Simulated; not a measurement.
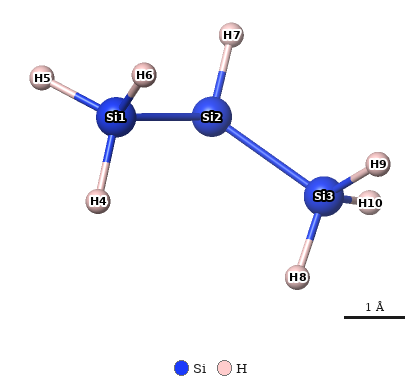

Fig. 1: The starting structure (ball-and-stick view, seen at a tilt; atoms are numbered from 1 in the order of the input).

**Run report: Si3H7, geometry relaxation**

The run: geometry relaxation of Si3H7, multiplicity 2. Method and program: B3LYP/def2-SVP, UKS.

The geometry comes from this level: PBE0-D4/def2-TZVP. Figures and captions count atoms from 1; the log counts them from 0 in places.

## The input
```yaml
crystal:
  periodic: [false, false, false]
  atoms:
    - symbol: Si
      position_ang: [-1.326900, 0.854900, -1.209200]
    - symbol: Si
      position_ang: [0.719400, -0.131600, -0.719600]
    - symbol: Si
      position_ang: [1.000400, -1.003300, 1.416100]
    - symbol: H
      position_ang: [-2.411900, -0.065200, -0.777100]
    - symbol: H
      position_ang: [-1.443700, 1.089800, -2.673000]
    - symbol: H
      position_ang: [-1.505500, 2.157900, -0.508900]
    - symbol: H
      position_ang: [1.885800, 0.672200, -1.184600]
    - symbol: H
      position_ang: [-0.178100, -1.849500, 1.741300]
    - symbol: H
      position_ang: [1.115000, 0.064100, 2.449300]
    - symbol: H
      position_ang: [2.228500, -1.840300, 1.468800]
basis:
  gaussian:
    orbitals: def2-SVP
total_charge: 0
magnetization:
  spin_polarized: true
  initial_magnetization: 1
hamiltonian:
  xc: {name: B3LYP}
relax: {}
```

Run as:
```bash
dft run job.yaml --threads 1 --pin off --max-ram 3480MiB --events-out events.jsonl --progress --plain --runs-dir runs
```

## What the program printed
```
The last accepted step is kept in runs//last_step.txt (removed where the run ends without a failure and the disk answers)
Functional definition: B3LYP
  name "B3LYP"
  parameter a0 = 0.2
  parameter ax = 0.72
  parameter ac = 0.81
  exchange = (1 - a0 - ax)*slater_x + ax*b88_x + a0*exact_x
  correlation = (1 - ac)*vwn_rpa_c + ac*lyp_c
909 factors; integrals over basis functions are off by at most 2.3e-4 eV
mean field evaluation 1: about -23739.0194 eV, gradient 8.4e0 eV
mean field evaluation 2: about -23739.5680 eV, gradient 3.7e0 eV
mean field evaluation 4: about -23739.6896 eV, gradient 1.9e-1 eV
mean field evaluation 8: about -23739.6880 eV, gradient 4.6e-3 eV
mean field -23739.68797556 eV, -872.4174417635 hartree, gradient 8.6e-5 eV, S^2 0.753112; 0 other end points of the search recorded, 0 dependent functions left out
the calculation of the forces begins
reference -23739.68826829 eV, -872.4174525210 hartree; 25, 24 occupied and 64, 65 virtual orbitals, 909 factors
relax step   1: F+E_penalty+E_count = -23739.68797556 eV  Δ(F+E_penalty+E_count) = +0.000e0 eV  max|allowed force component| = 1.263e-1 eV/Å  Δτ_max = 0.0000 Å  (23 SCF iters, accepted)
these checks for a lower state are left out or cut short: starts, cluster_reference, orbital_swaps, neighbouring_geometries, increment
909 factors; integrals over basis functions are off by at most 2.3e-4 eV
mean field evaluation 16: about -23739.6950 eV, gradient 9.1e-3 eV
mean field -23739.69504286 eV, -872.4177014819 hartree, gradient 1.2e-5 eV, S^2 0.753114; 0 other end points of the search recorded, 0 dependent functions left out
the calculation of the forces begins
reference -23739.69533644 eV, -872.4177122706 hartree; 25, 24 occupied and 64, 65 virtual orbitals, 909 factors
relax step   2: F+E_penalty+E_count = -23739.69504286 eV  Δ(F+E_penalty+E_count) = -7.067e-3 eV  max|allowed force component| = 3.442e-2 eV/Å  Δτ_max = 0.0242 Å  (24 SCF iters, accepted)
these checks for a lower state are left out or cut short: starts, cluster_reference, orbital_swaps, neighbouring_geometries, increment
909 factors; integrals over basis functions are off by at most 2.3e-4 eV
mean field -23739.69163788 eV, -872.4175763510 hartree, gradient 3.2e-5 eV, S^2 0.752915; 0 other end points of the search recorded, 0 dependent functions left out
the calculation of the forces begins
reference -23739.69192902 eV, -872.4175870505 hartree; 25, 24 occupied and 64, 65 virtual orbitals, 909 factors
relax step   3: F+E_penalty+E_count = -23739.69163788 eV  Δ(F+E_penalty+E_count) = +3.405e-3 eV  max|allowed force component| = 1.107e-1 eV/Å  Δτ_max = 0.0533 Å  (23 SCF iters, rejected (line search))
these checks for a lower state are left out or cut short: starts, cluster_reference, orbital_swaps, neighbouring_geometries, increment
909 factors; integrals over basis functions are off by at most 2.4e-4 eV
mean field -23739.69550369 eV, -872.4177184171 hartree, gradient 1.2e-5 eV, S^2 0.753082; 0 other end points of the search recorded, 0 dependent functions left out
the calculation of the forces begins
reference -23739.69579710 eV, -872.4177291998 hartree; 25, 24 occupied and 64, 65 virtual orbitals, 909 factors
relax step   4: F+E_penalty+E_count = -23739.69550369 eV  Δ(F+E_penalty+E_count) = -4.608e-4 eV  max|allowed force component| = 2.269e-2 eV/Å  Δτ_max = 0.0118 Å  (23 SCF iters, accepted)
these checks for a lower state are left out or cut short: starts, cluster_reference, orbital_swaps, neighbouring_geometries, increment
909 factors; integrals over basis functions are off by at most 2.4e-4 eV
mean field evaluation 32: about -23739.6957 eV, gradient 9.9e-4 eV
mean field -23739.69570352 eV, -872.4177257606 hartree, gradient 1.1e-5 eV, S^2 0.753072; 0 other end points of the search recorded, 0 dependent functions left out
the calculation of the forces begins
reference -23739.69599686 eV, -872.4177365407 hartree; 25, 24 occupied and 64, 65 virtual orbitals, 909 factors
relax step   5: F+E_penalty+E_count = -23739.69570352 eV  Δ(F+E_penalty+E_count) = -1.998e-4 eV  max|allowed force component| = 6.012e-3 eV/Å  Δτ_max = 0.0158 Å  (22 SCF iters, accepted)
```

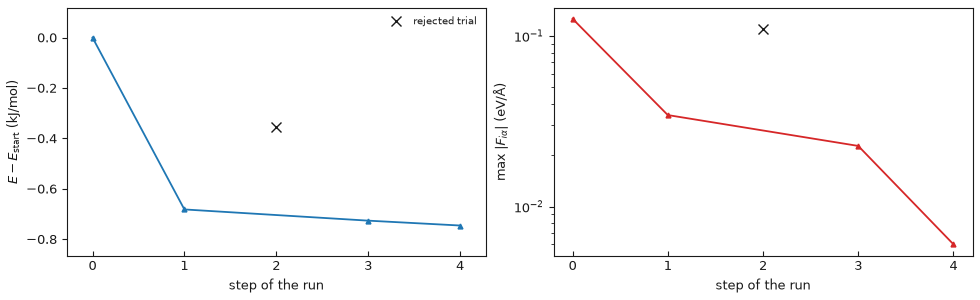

Fig. 2: Progress of the relaxation, step by step (the first geometry is step 0 here and step 1 in the log).

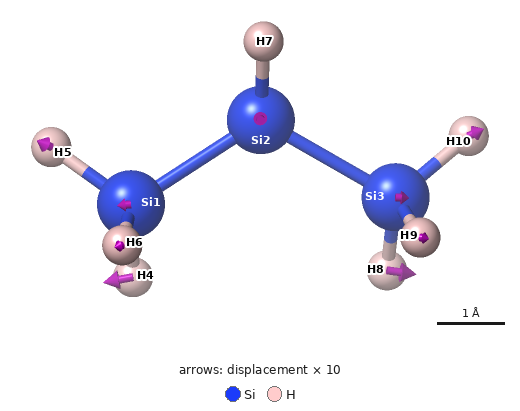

Fig. 3: The starting structure with the displacements as pink arrows, magnified 10 times (ball-and-stick view, seen at a tilt). The two geometries are laid on each other by the best rigid fit. The largest moves after the best rigid fit, 0.046 Å, are those of H4 and H8. By element the largest moves are H 0.046 Å, Si 0.021 Å. Among the contacts that change: Si1–Si2 2.324 → 2.346 Å, Si1–H6 1.490 → 1.496 Å, Si1–H4 1.487 → 1.493 Å. Over 4 geometry steps the energy falls by 0.75 kJ/mol. The largest force component goes from 0.13 to 0.006 eV/Å. The line search rejected the trial step at point 2 (counted from 0) and went back. (Atoms are counted from 1 in the order of the input.)

```
909 factors; integrals over basis functions are off by at most 2.4e-4 eV
mean field -23739.69570352 eV, -872.4177257606 hartree, gradient 1.1e-5 eV, S^2 0.753072; 1 other end points of the search recorded, 0 dependent functions left out
the calculation of the forces begins
reference -23739.69599686 eV, -872.4177365407 hartree; 25, 24 occupied and 64, 65 virtual orbitals, 909 factors
Total energy: -23739.69599686 eV, -872.4177365407 hartree
Atom 0 at    -1.340968     0.863322    -1.222396 Å, force    -0.001904     0.006012    -0.003502 eV/Å
Atom 1 at     0.716832    -0.149637    -0.730102 Å, force    -0.005323    -0.005276     0.001140 eV/Å
Atom 2 at     1.010861    -1.014458     1.430590 Å, force     0.005299     0.000091     0.004771 eV/Å
Atom 3 at    -2.445677    -0.049379    -0.804186 Å, force     0.002902    -0.000407     0.000358 eV/Å
Atom 4 at    -1.445592     1.110482    -2.690839 Å, force     0.000006     0.000625    -0.001669 eV/Å
Atom 5 at    -1.512932     2.169546    -0.512948 Å, force    -0.000874    -0.001241     0.000924 eV/Å
Atom 6 at     1.884054     0.671525    -1.183535 Å, force    -0.000500    -0.000122     0.000205 eV/Å
Atom 7 at    -0.159084    -1.875613     1.774021 Å, force     0.000402     0.001587    -0.002377 eV/Å
Atom 8 at     1.122587     0.064187     2.461684 Å, force    -0.001646    -0.000580     0.000006 eV/Å
Atom 9 at     2.252919    -1.840973     1.480811 Å, force     0.001639    -0.000689     0.000145 eV/Å
Dipole moment:     0.004656     0.008333     0.001735 e Å
```

## Trajectory as extended XYZ (Å, eV, eV/Å), 5 frames, from step=1 to step=5
```
10
Properties=species:S:1:pos:R:3:forces:R:3 step=1 energy=-23739.68798
Si   -1.3269    0.8549   -1.2092   -0.0719   0.0380  -0.0316
Si    0.7194   -0.1316   -0.7196    0.0829  -0.0741  -0.1263
Si    1.0004   -1.0033    1.4161    0.0221  -0.0393   0.0754
H    -2.4119   -0.0652   -0.7771   -0.0899  -0.0597   0.0288
H    -1.4437    1.0898   -2.6730   -0.0133   0.0208  -0.1029
H    -1.5055    2.1579   -0.5089   -0.0251   0.1033   0.0505
H     1.8858    0.6722   -1.1846    0.0809   0.0583  -0.0306
H    -0.1781   -1.8495    1.7413   -0.0824  -0.0647   0.0361
H     1.1150    0.0641    2.4493    0.0098   0.0763   0.0903
H     2.2285   -1.8403    1.4688    0.0869  -0.0590   0.0103
10
Properties=species:S:1:pos:R:3:forces:R:3 step=2 energy=-23739.69504
Si   -1.3370    0.8629   -1.2211   -0.0213   0.0136   0.0067
Si    0.7235   -0.1340   -0.7249    0.0012  -0.0344  -0.0257
Si    1.0108   -1.0118    1.4275   -0.0044  -0.0003   0.0257
H    -2.4300   -0.0557   -0.7900   -0.0175  -0.0199   0.0053
H    -1.4555    1.1003   -2.6887    0.0103  -0.0012  -0.0269
H    -1.5216    2.1705   -0.5205    0.0038   0.0245   0.0142
H     1.8926    0.6743   -1.1893    0.0210   0.0217  -0.0031
H    -0.1685   -1.8621    1.7596   -0.0202  -0.0173   0.0018
H     1.1259    0.0552    2.4681    0.0036   0.0248   0.0142
H     2.2428   -1.8506    1.4826    0.0234  -0.0116  -0.0121
10
Properties=species:S:1:pos:R:3:forces:R:3 step=3 energy=-23739.69164 accepted=F
Si   -1.3311    0.8530   -1.2137    0.0103  -0.0335  -0.0496
Si    0.7363   -0.1695   -0.7614   -0.0375   0.1088   0.1107
Si    1.0016   -1.0095    1.4176    0.0231  -0.0440  -0.0350
H    -2.4256   -0.0612   -0.7724   -0.0083   0.0081  -0.0058
H    -1.4575    1.0909   -2.6822   -0.0229   0.0112   0.0008
H    -1.4935    2.1637   -0.5090    0.0209  -0.0188   0.0045
H     1.8825    0.7123   -1.1533    0.0168  -0.0263  -0.0337
H    -0.1839   -1.8516    1.7550    0.0063  -0.0036   0.0109
H     1.1224    0.0741    2.4435   -0.0072   0.0037  -0.0273
H     2.2317   -1.8532    1.4790   -0.0016  -0.0057   0.0247
10
Properties=species:S:1:pos:R:3:forces:R:3 step=4 energy=-23739.69550
Si   -1.3404    0.8615   -1.2214    0.0227   0.0006   0.0025
Si    0.7237   -0.1414   -0.7303   -0.0193  -0.0180   0.0045
Si    1.0093   -1.0146    1.4292    0.0054   0.0143  -0.0169
H    -2.4375   -0.0553   -0.7920    0.0006   0.0049  -0.0022
H    -1.4522    1.1001   -2.6909   -0.0040   0.0034   0.0027
H    -1.5112    2.1701   -0.5158   -0.0090  -0.0027  -0.0053
H     1.8898    0.6823   -1.1810    0.0007   0.0041   0.0021
H    -0.1692   -1.8671    1.7654    0.0046   0.0017   0.0024
H     1.1255    0.0637    2.4604   -0.0002  -0.0097   0.0047
H     2.2453   -1.8503    1.4796   -0.0015   0.0014   0.0055
10
Properties=species:S:1:pos:R:3:forces:R:3 step=5 energy=-23739.69570
Si   -1.3410    0.8633   -1.2224   -0.0019   0.0060  -0.0035
Si    0.7168   -0.1496   -0.7301   -0.0053  -0.0053   0.0011
Si    1.0109   -1.0145    1.4306    0.0053   0.0001   0.0048
H    -2.4457   -0.0494   -0.8042    0.0029  -0.0004   0.0004
H    -1.4456    1.1105   -2.6908    0.0000   0.0006  -0.0017
H    -1.5129    2.1695   -0.5129   -0.0009  -0.0012   0.0009
H     1.8841    0.6715   -1.1835   -0.0005  -0.0001   0.0002
H    -0.1591   -1.8756    1.7740    0.0004   0.0016  -0.0024
H     1.1226    0.0642    2.4617   -0.0016  -0.0006   0.0000
H     2.2529   -1.8410    1.4808    0.0016  -0.0007   0.0001
```

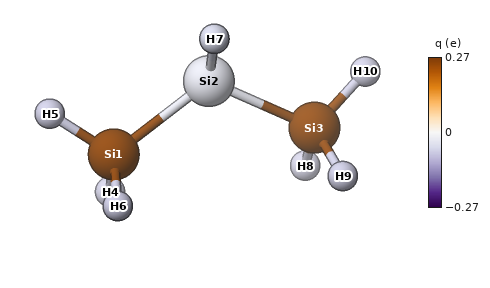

Fig. 4: Mulliken charges, as the colour of each atom (ball-and-stick view, seen at a tilt; atoms are numbered from 1 in the order of the input). By element: Si −0.03 to +0.25 and H −0.07 to −0.05 e.

## Key numbers

```tsv
quantity	value
outcome	converged
total energy	−872.417737 hartree
basis functions	89
largest force	0.008 eV/Å
⟨S²⟩	0.753
SCF solution under orbital rotations	stable
dipole moment	0.05 D
hardware	1 thread of Arm Neoverse V2, 24 GiB of memory available, shared host
wall time	28 s
peak memory	0.24 GiB
```
